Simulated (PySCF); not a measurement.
# C4H3Cl (SMILES ClC=C1C=C1) at 6 levels

Wanted: a comparison of 6 runs (HF/3-21G, HF/def2-SVP, PBE0/STO-3G, B3LYP/6-31G*, PBE0/def2-SVP, TPSS/aug-cc-pVDZ) of C4H3Cl. 

The calculation is run with PySCF 2.14.0.

### 1 Starting point

C4H3Cl has 8 atoms, charge 0, and is taken as a singlet. SMILES: `ClC=C1C=C1`. The shape is that of a PBE0-D4/def2-TZVP optimisation.

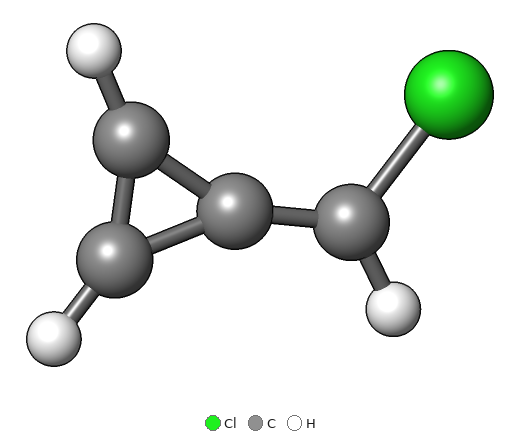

The structure, seen from a chosen angle (chlorine green, carbon grey, hydrogen white).

### 2 Energy and gradient at HF/3-21G (run 1)

The input, run.py:

```python
# ClC=C1C=C1
import pyscf.grad
from pyscf import gto

system = gto.Mole()
system.atom = '''
Cl      -1.793600       0.903600       1.792300
C       -0.542400       1.134500       0.613700
C        0.017200       0.112300      -0.003000
C        0.939400      -0.465900      -0.931000
C        0.168100      -1.286300      -0.258600
H       -0.273000       2.164500       0.438000
H        1.717000      -0.324100      -1.663300
H       -0.140400      -2.295700      -0.043900
'''
system.verbose = 4
system.charge = 0
system.basis = '3-21g'
system.max_memory = 1860
system.build()

mf = system.RHF()
mf.conv_tol = 1e-10
mf.kernel()
if not mf.converged:
    mf = mf.newton().run(mf.mo_coeff, mf.mo_occ)

energy = mf.e_tot
print('E = %.10f Eh' % energy)
grad = mf.Gradients().kernel()
dip = mf.dip_moment()
pop, q = mf.mulliken_pop()
```

Run with:

```console
$ OMP_NUM_THREADS=1 python run.py
```

Output:

```text
PySCF version 2.14.0

[... 66 lines left out ...]
converged SCF energy = -609.50261115828
[... 12 lines left out ...]
Dipole moment(X, Y, Z, Debye):  2.71869, -1.90856, -2.75233
[... 64 lines left out ...]
charge of    7H =      0.28594
```

Wall time 1.3 s (1 thread of Arm Neoverse V2, shared host); peak memory 0.12 GiB.

### 3 Energy and gradient at HF/def2-SVP (run 2)

The input, mol.xyz:

```xyz
8

Cl    -1.793600     0.903600     1.792300
C     -0.542400     1.134500     0.613700
C      0.017200     0.112300    -0.003000
C      0.939400    -0.465900    -0.931000
C      0.168100    -1.286300    -0.258600
H     -0.273000     2.164500     0.438000
H      1.717000    -0.324100    -1.663300
H     -0.140400    -2.295700    -0.043900
```

The input, input.py:

```python
from pyscf import gto, scf

mol = gto.M(
    atom='mol.xyz',
    max_memory=1860,
    basis='def2-svp',
    verbose=3,
)

hf = scf.RHF(mol)
hf.conv_tol = 1e-10
hf.kernel()
if not hf.converged:
    hf = hf.newton().run(hf.mo_coeff, hf.mo_occ)

energy = hf.e_tot
print('Final energy', energy)
grad = hf.nuc_grad_method().kernel()
hf.analyze()
```

Run with:

```console
$ OMP_NUM_THREADS=1 python input.py
```

Output:

```text
converged SCF energy = -612.327831687158
[... 23 lines left out ...]
MO #14  energy= -0.76766136285417  occ= 2
[... 14 lines left out ...]
MO #29  energy= 0.365396850386644  occ= 0
[... 14 lines left out ...]
MO #44  energy= 0.89097097145356   occ= 0
[... 14 lines left out ...]
MO #59  energy= 1.37616282917387   occ= 0
[... 14 lines left out ...]
MO #74  energy= 2.26409744777488   occ= 0
[... 14 lines left out ...]
MO #89  energy= 3.86030248444357   occ= 0
[... 9 lines left out ...]
Dipole moment(X, Y, Z, Debye):  2.42732, -1.87548, -2.47098
```

It took 4.5 s on 1 thread of Arm Neoverse V2, shared host; peak memory 0.18 GiB.

Run 3 isn't shown in full; the table further down has it.

### 4 Energy and gradient at B3LYP/6-31G(d) (Cartesian functions) (run 4)

The input, start.xyz:

```xyz
8

Cl    -1.793600     0.903600     1.792300
C     -0.542400     1.134500     0.613700
C      0.017200     0.112300    -0.003000
C      0.939400    -0.465900    -0.931000
C      0.168100    -1.286300    -0.258600
H     -0.273000     2.164500     0.438000
H      1.717000    -0.324100    -1.663300
H     -0.140400    -2.295700    -0.043900
```

The input, calc.py:

```python
import pyscf.grad
from pyscf import gto, dft

mol = gto.M(
    atom='start.xyz',
    verbose=4,
    spin=0,
    max_memory=1860,
    cart=True,
    basis='6-31g*',
)

myscf = dft.RKS(mol, xc='b3lyp')
myscf.conv_tol = 1e-10
myscf.grids.level = 5
myscf.kernel()
if not myscf.converged:
    myscf = myscf.newton().run(myscf.mo_coeff, myscf.mo_occ)

e_tot = myscf.e_tot
print('Final energy', e_tot)
grad = myscf.Gradients().kernel()
dip = myscf.dip_moment()
pop, q = myscf.mulliken_pop()
```

Run with:

```console
$ OMP_NUM_THREADS=1 python calc.py
```

Output:

```text
PySCF version 2.14.0

[... 79 lines left out ...]
converged SCF energy = -614.296736828771
Final energy -614.2967368287714
[... 12 lines left out ...]
Dipole moment(X, Y, Z, Debye):  2.30600, -1.70557, -2.34144
[... 94 lines left out ...]
charge of    7H =      0.17454
```

It took 26 s on 1 thread of Arm Neoverse V2, shared host; peak memory 0.83 GiB.

Run 5 isn't shown in full; the table further down has it.

### 5 Energy and gradient at TPSS/aug-cc-pVDZ (run 6)

The input, input.py:

```python
import pyscf.grad
from pyscf import gto, dft

system = gto.M(
    atom=[
    ('Cl', (-1.793600, 0.903600, 1.792300)),
    ('C', (-0.542400, 1.134500, 0.613700)),
    ('C', (0.017200, 0.112300, -0.003000)),
    ('C', (0.939400, -0.465900, -0.931000)),
    ('C', (0.168100, -1.286300, -0.258600)),
    ('H', (-0.273000, 2.164500, 0.438000)),
    ('H', (1.717000, -0.324100, -1.663300)),
    ('H', (-0.140400, -2.295700, -0.043900)),
],
    basis='aug-cc-pvdz',
    spin=0,
    max_memory=1860,
    verbose=3,
)

mf = dft.RKS(system, xc='tpss')
mf.grids.level = 5
mf.conv_tol = 1e-10
mf.kernel()
if not mf.converged:
    mf = mf.newton().run(mf.mo_coeff, mf.mo_occ)

e_tot = mf.e_tot
print('E(%s) = %.9f' % ('TPSS', e_tot))
grad = mf.Gradients().kernel()
mf.analyze()
```

Run with:

```console
$ OMP_NUM_THREADS=1 python input.py
```

Output:

```text
converged SCF energy = -614.377963339233
[... 30 lines left out ...]
MO #21  energy= -0.260586239286791 occ= 2
[... 24 lines left out ...]
MO #46  energy= 0.173445298989184  occ= 0
[... 24 lines left out ...]
MO #71  energy= 0.495800645745029  occ= 0
[... 24 lines left out ...]
MO #96  energy= 0.955378384364546  occ= 0
[... 24 lines left out ...]
MO #121 energy= 1.57961580299262   occ= 0
[... 24 lines left out ...]
MO #146 energy= 3.67316238321264   occ= 0
[... 9 lines left out ...]
Dipole moment(X, Y, Z, Debye):  2.25856, -1.66601, -2.29287
```

Run time: 2 min. Hardware: 1 thread of Arm Neoverse V2, shared host; peak memory 1.7 GiB.

### 6 The series

```csv
run,level,integration grid,Cartesian functions,energy (Eh),dipole moment (D),HOMO energy (eV),LUMO energy (eV),wall time
1,HF/3-21G,–,no,-609.502611,4.31,-8.28,3.60,1.3 s
2,HF/def2-SVP,–,no,-612.327832,3.94,-8.15,3.41,4.5 s
3,PBE0/STO-3G,5,no,-607.072346,3.58,-4.26,1.90,8.1 s
4,B3LYP/6-31G* (Cartesian functions),5,yes,-614.296737,3.70,-5.51,-0.68,26 s
5,PBE0/def2-SVP,5,no,-613.708815,3.47,-5.87,-0.74,25 s
6,TPSS/aug-cc-pVDZ,5,no,-614.377963,3.62,-4.94,-1.82,2 min
```

### 7 What came out

```
                       quantity          value
            run 6: total energy  -614.37796 Eh
           run 6: dipole moment         3.62 D
             run 6: HOMO energy       -4.94 eV
             run 6: LUMO energy       -1.82 eV
           run 6: HOMO–LUMO gap        3.13 eV
run 6: largest force on an atom     1.243 eV/Å
```

In words: The dipole moment (its size) runs from 3.47 D (PBE0/def2-SVP) to 4.31 D (HF/3-21G). The two ends differ in method and basis. The HOMO–LUMO gap runs from 3.13 eV (TPSS/aug-cc-pVDZ) to 11.88 eV (HF/3-21G). Totals of different functionals can't be ranked against each other. In run 3 the basis is minimal, so the values are rough. All runs together took 3.1 min, the longest 2 min.
